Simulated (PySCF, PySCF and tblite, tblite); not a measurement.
**C₅H₈O₂: a path driven as rotation about a bond, and NMR exchange**

Aim: the barrier and rate of rotation about a bond in C₅H₈O₂ (`CC(=O)/C=C(/C)O`), and what it does to NMR lines.

Programs: PySCF 2.14.0 with density-fitted response routines of our own, and tblite 0.8.0. All values are computed, except where a source is named. Atoms count from 0 throughout.

### Step 1. The molecule as given

15 atoms, charge 0, multiplicity 1; geometry from: force field or distance geometry start.

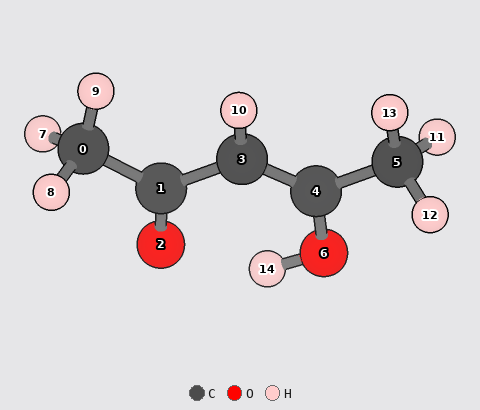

The starting geometry (carbon dark grey, oxygen red, hydrogen pink), atoms numbered.

### Step 2. GFN2-xTB relaxation, start minimum

Job settings and geometry (Å):

```
{"job": {"xc": "GFN2-xTB", "basis": "xTB", "kind": "relax"}, "charge": 0, "multiplicity": 1}
C     -2.463800     0.259200    -0.747300
C     -1.346700     0.079400     0.218700
O     -1.529200    -0.019900     1.444000
C      0.040300     0.033800    -0.328700
C      1.118300    -0.134700     0.472800
C      2.511200    -0.184700    -0.074400
O      1.046000    -0.260900     1.834500
H     -3.265900    -0.439600    -0.502800
H     -2.839700     1.283800    -0.673400
H     -2.152600     0.068200    -1.768300
H      0.142400     0.125300    -1.395600
H      2.980900    -1.142800     0.186400
H      3.111600     0.624200     0.370600
H      2.547400    -0.078200    -1.163800
H      0.095400    -0.205000     2.105400
```

On the command line:

```bash
OMP_NUM_THREADS=1 python ens_run.py task.json out
```

This one command runs the whole study; its stages follow in the order run.

Output:

```text
step      E/eV     max force
  0    -623.10025    1.917
  1    -623.17612    1.036
  2    -623.19238    0.497
  3    -623.20185    0.260
  4    -623.20898    0.228
  5    -623.21172    0.190
  6    -623.21548    0.120
  7    -623.21688    0.091
  8    -623.21804    0.087
  9    -623.21919    0.102
 10    -623.22050    0.090
 11    -623.22157    0.075
 12    -623.22231    0.064
 13    -623.22276    0.049
 14    -623.22305    0.039
 15    -623.22320    0.038
 16    -623.22329    0.029
 17    -623.22337    0.031
 18    -623.22348    0.034
 19    -623.22361    0.040
 20    -623.22376    0.036
 21    -623.22389    0.031
 22    -623.22402    0.032
 23    -623.22417    0.032
 24    -623.22432    0.033
 25    -623.22443    0.023
 26    -623.22450    0.023
 27    -623.22455    0.021
 28    -623.22462    0.023
 29    -623.22469    0.021
 30    -623.22475    0.018
 31    -623.22479    0.019
 32    -623.22483    0.020
 33    -623.22489    0.020
 34    -623.22495    0.024
 35    -623.22503    0.022
 36    -623.22513    0.031
 37    -623.22528    0.038
 38    -623.22553    0.046
 39    -623.22595    0.055
 40    -623.22665    0.080
 41    -623.22773    0.093
 42    -623.22917    0.078
 43    -623.22843    0.286
 44    -623.23131    0.130
 45    -623.23237    0.104
 46    -623.23310    0.194
 47    -623.23420    0.063
 48    -623.23483    0.063
 49    -623.23678    0.124
 50    -623.23785    0.091
 51    -623.23908    0.128
 52    -623.23983    0.099
 53    -623.24051    0.065
 54    -623.24100    0.062
 55    -623.24151    0.047
 56    -623.24172    0.055
 57    -623.24196    0.039
 58    -623.24211    0.040
 59    -623.24226    0.030
 60    -623.24245    0.031
 61    -623.24263    0.028
 62    -623.24280    0.037
 63    -623.24294    0.040
 64    -623.24296    0.085
 65    -623.24322    0.037
 66    -623.24334    0.025
 67    -623.24349    0.022
 68    -623.24356    0.029
 69    -623.24365    0.031
 70    -623.24374    0.021
 71    -623.24380    0.018
 72    -623.24383    0.016
 73    -623.24388    0.014
 74    -623.24392    0.014
 75    -623.24395    0.014
 76    -623.24397    0.016
 77    -623.24400    0.023
 78    -623.24402    0.018
 79    -623.24405    0.008
 80    -623.24406    0.007
 81    -623.24408    0.008
 82    -623.24410    0.007
 83    -623.24411    0.008
 84    -623.24413    0.013
 85    -623.24415    0.009
 86    -623.24416    0.009
 87    -623.24418    0.008
 88    -623.24419    0.007
 89    -623.24420    0.008
 90    -623.24421    0.008
 91    -623.24422    0.007
 92    -623.24423    0.005
 93    -623.24423    0.004
 94    -623.24423    0.004
 95    -623.24424    0.005
 96    -623.24424    0.004
 97    -623.24424    0.004
 98    -623.24424    0.003
 99    -623.24425    0.004
100    -623.24425    0.005
101    -623.24425    0.005
102    -623.24426    0.004
103    -623.24426    0.003
104    -623.24426    0.003
```

The energy fell by 0.144 eV, and the atoms moved 0.33 Å (root mean square).

### Step 3. Relaxed scan, rotation

Job settings and geometry (Å):

```
{"job": {"xc": "GFN2-xTB", "basis": "xTB", "coordinate": [["t", [3, 4, 6, 14], 0.5], ["t", [5, 4, 6, 14], 0.5]], "kind": "drive"}, "charge": 0, "multiplicity": 1}
C     -2.444820     0.258542    -0.727091
C     -1.311547     0.004680     0.232634
O     -1.524052    -0.239154     1.422725
C      0.017299     0.063689    -0.318253
C      1.111111    -0.148544     0.462880
C      2.510985    -0.092768    -0.057129
O      1.014878    -0.418382     1.753798
H     -3.395705     0.188175    -0.206061
H     -2.340506     1.249426    -1.164627
H     -2.414304    -0.472642    -1.532420
H      0.134440     0.281082    -1.365478
H      3.021868    -1.024532     0.178245
H      3.049581     0.709589     0.444651
H      2.526041     0.074018    -1.128922
H      0.040317    -0.425189     1.983138
```

Output:

```text
point  coordinate     E/eV
  0    104.100     -623.20089
  1    118.500     -623.07830
  2    133.300     -622.90557
  3    148.500     -622.72944
  4    163.900     -622.58870
  5    179.500     -622.50693
  6    195.000     -622.49393
  7    210.300     -622.52883
  8    225.400     -622.58666
  9    240.300     -622.64316
 10    255.100     -622.68327
 11    269.900     -622.69791
```

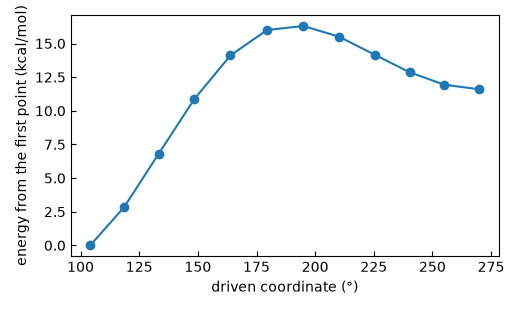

Energy along the scan.

### Step 4. Nudged elastic band, leg 1

The job, as its differences from that of step 3:

```diff
@@ -1,2 +1,2 @@
-{"job": {"xc": "GFN2-xTB", "basis": "xTB", "coordinate": [["t", [3, 4, 6, 14], 0.5], ["t", [5, 4, 6, 14], 0.5]], "kind": "drive"}, "charge": 0, "multiplicity": 1}
+{"job": {"xc": "GFN2-xTB", "basis": "xTB", "kind": "neb"}, "charge": 0, "multiplicity": 1}
 C     -2.444820     0.258542    -0.727091
```

Output:

```text
image   E - E0 / eV
  0       0.0000
  1       0.0669
  2       0.3592
  3       0.6961
  4       0.7523
  5       0.6001
  6       0.5440
```

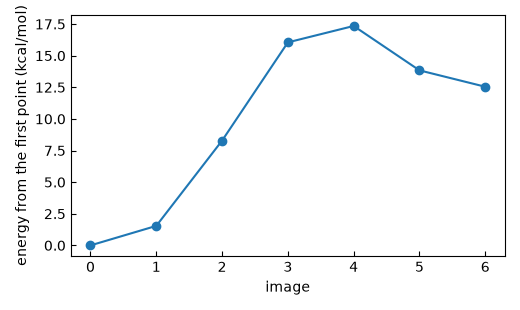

Energy along the band.

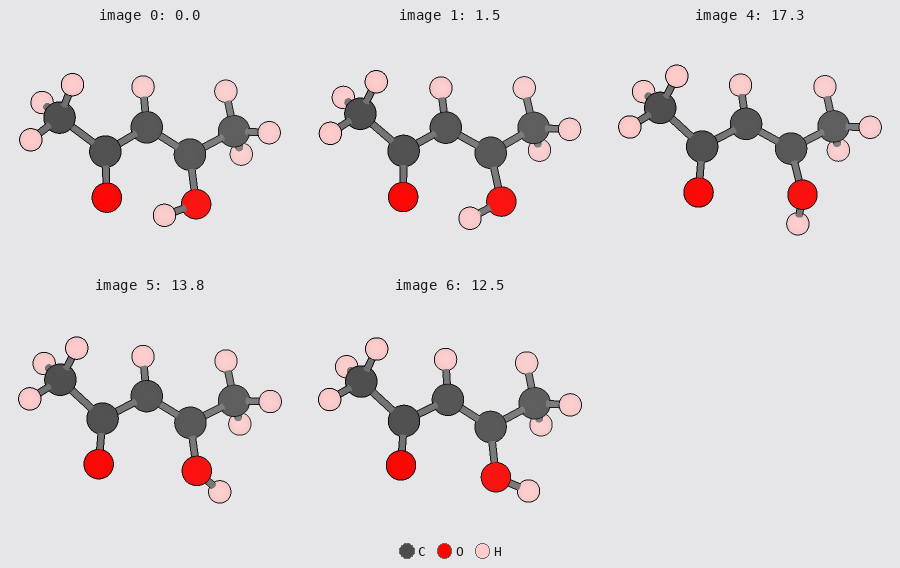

Images along the band, with energies in kcal/mol.

### Step 5. Saddle search, leg 1

Job settings and geometry (Å):

```
{"job": {"xc": "GFN2-xTB", "basis": "xTB", "kind": "saddle"}, "charge": 0, "multiplicity": 1}
C     -2.474326     0.323806    -0.822678
C     -1.434896    -0.034064     0.216261
O     -1.734135    -0.379107     1.337088
C     -0.052221     0.027597    -0.281971
C      1.032649    -0.036843     0.503896
C      2.432524    -0.091448    -0.032844
O      0.932700     0.026683     1.861738
H     -3.466073     0.294343    -0.379590
H     -2.276403     1.318480    -1.215779
H     -2.425605    -0.385043    -1.647111
H      0.074756     0.103329    -1.350663
H      2.883153    -1.055595     0.206037
H      3.036236     0.680239     0.441756
H      2.448964     0.045315    -1.109042
H      1.022678    -0.837692     2.272903
```

Output:

```text
step      E/eV     max force
  0    -622.49192   0.0186
  1    -622.49252   0.1413
  2    -622.49267   0.0377
  3    -622.49308   0.0379
  4    -622.49330   0.0374
  5    -622.49338   0.0032
lowest wavenumbers (cm-1): -531.3 54.7 103.5 120.9 146.2 166.7
```

Point group C1; 1 imaginary mode, 531i cm⁻¹, carried by H14. Steps downhill from it reached both ends.

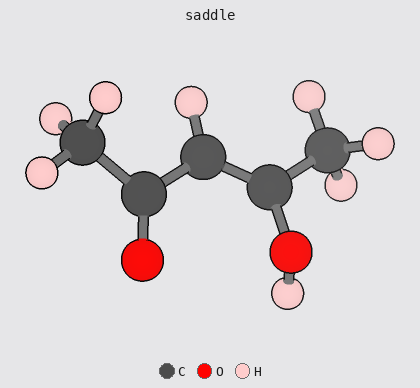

The saddle point.

### Step 6. Shieldings, start: CAM-B3LYP/pcSseg-1

Job settings and geometry (Å):

```
{"job": {"kind": "nmr", "xc": "CAM-B3LYP", "basis": "pcSseg-1", "pop": false}, "charge": 0, "multiplicity": 1}
C     -2.444820     0.258542    -0.727091
C     -1.311547     0.004680     0.232634
O     -1.524052    -0.239154     1.422725
C      0.017299     0.063689    -0.318253
C      1.111111    -0.148544     0.462880
C      2.510985    -0.092768    -0.057129
O      1.014878    -0.418382     1.753798
H     -3.395705     0.188175    -0.206061
H     -2.340506     1.249426    -1.164627
H     -2.414304    -0.472642    -1.532420
H      0.134440     0.281082    -1.365478
H      3.021868    -1.024532     0.178245
H      3.049581     0.709589     0.444651
H      2.526041     0.074018    -1.128922
H      0.040317    -0.425189     1.983138
```

Output:

```text
coarse grid: 12568 points
cycle   1  E = -345.3572973829  dE =  1.246e+00  |g| = 9.642e-01  |ddm| = 3.400e+00
cycle   2  E = -345.1398624526  dE =  2.174e-01  |g| = 1.489e+00  |ddm| = 2.004e+00
cycle   3  E = -345.5303296547  dE = -3.905e-01  |g| = 1.585e-01  |ddm| = 1.429e+00
cycle   4  E = -345.5349947563  dE = -4.665e-03  |g| = 6.375e-02  |ddm| = 1.479e-01
cycle   5  E = -345.5356839184  dE = -6.892e-04  |g| = 1.925e-02  |ddm| = 5.341e-02
cycle   6  E = -345.5357570777  dE = -7.316e-05  |g| = 5.691e-03  |ddm| = 1.855e-02
cycle   7  E = -345.5357643115  dE = -7.234e-06  |g| = 1.769e-03  |ddm| = 6.735e-03
final grid: 121432 points
cycle   8  E = -345.6113855383  dE = -3.406e-05  |g| = 5.038e-03  |ddm| = 1.950e-02
cycle   9  E = -345.6113821631  dE =  3.375e-06  |g| = 6.743e-03  |ddm| = 8.066e-03
cycle  10  E = -345.6113908614  dE = -8.698e-06  |g| = 9.428e-04  |ddm| = 5.372e-03
cycle  11  E = -345.6113910283  dE = -1.670e-07  |g| = 2.386e-04  |ddm| = 7.606e-04
cycle  12  E = -345.6113910439  dE = -1.551e-08  |g| = 1.261e-04  |ddm| = 3.631e-04
cycle  13  E = -345.6113910479  dE = -4.094e-09  |g| = 4.278e-05  |ddm| = 1.243e-04
cycle  14  E = -345.6113910486  dE = -6.273e-10  |g| = 1.253e-05  |ddm| = 7.240e-05
converged SCF energy = -345.6113910486

GIAO shielding tensors (ppm)
atom      isotropic    diamagn.    paramagn.     s11        s22        s33       span
  0 C      153.423     250.014     -96.591    129.270    141.021    189.979     60.709
  1 C      -26.519     248.962    -275.481   -106.016    -75.565    102.024    208.040
  2 O     -172.507     405.471    -577.978   -555.853   -301.473    339.803    895.656
  3 C       81.199     263.203    -182.004    -22.930    125.001    141.526    164.456
  4 C       -6.356     253.037    -259.393   -112.817    -11.514    105.264    218.080
  5 C      160.734     247.382     -86.648    141.206    152.428    188.568     47.362
  6 O      153.268     395.717    -242.448      0.445    144.019    315.341    314.896
  7 H       29.862      28.195       1.668     26.422     28.376     34.789      8.367
  8 H       29.486      29.751      -0.264     26.305     29.022     33.131      6.826
  9 H       29.485      29.742      -0.257     26.304     29.026     33.124      6.821
 10 H       26.490      36.944     -10.454     23.163     24.597     31.711      8.548
 11 H       29.599      27.785       1.814     26.114     27.734     34.949      8.835
 12 H       29.535      27.833       1.702     26.206     27.493     34.905      8.700
 13 H       30.205      30.245      -0.040     26.129     29.675     34.812      8.683
 14 H       17.381      32.682     -15.301      4.878     16.116     31.148     26.271
```

It took 20 s on 1 thread of INTEL XEON PLATINUM 8581C at 2.30GHz, shared host; peak memory 0.78 GiB.

Key values: HOMO -8.32 eV, LUMO -0.01 eV; dipole 3.15 D.

(Continued in part 2 of 2.)

Hardware used for the timed runs behind this: one thread of Intel Xeon Platinum 8581C. The machines were shared with other jobs.
